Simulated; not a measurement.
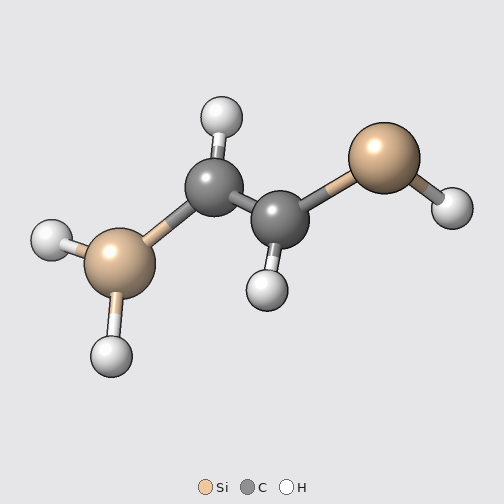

The species has charge +1 and is a spin singlet. The geometry was computed by an optimisation with PBE0-D4/def2-TZVP. No frequency run is at hand to confirm it as a minimum. Properties computed with RKS PBE0-D4/def2-TZVPP.

Predict the main results.

The species is C2H5Si2(+).
- HOMO energy (Kohn–Sham orbital): −11.45 eV
- LUMO energy (Kohn–Sham orbital): −8.19 eV
- HOMO–LUMO gap: 3.27 eV
- dispersion correction: −16.2 kJ/mol

The PBE0-D4/def2-TZVPP run behind this (9 atoms in its input) needed 2.8 s of wall time on 2 threads of Intel Xeon Platinum 8488C. The host was shared with other jobs. The program was a development build.
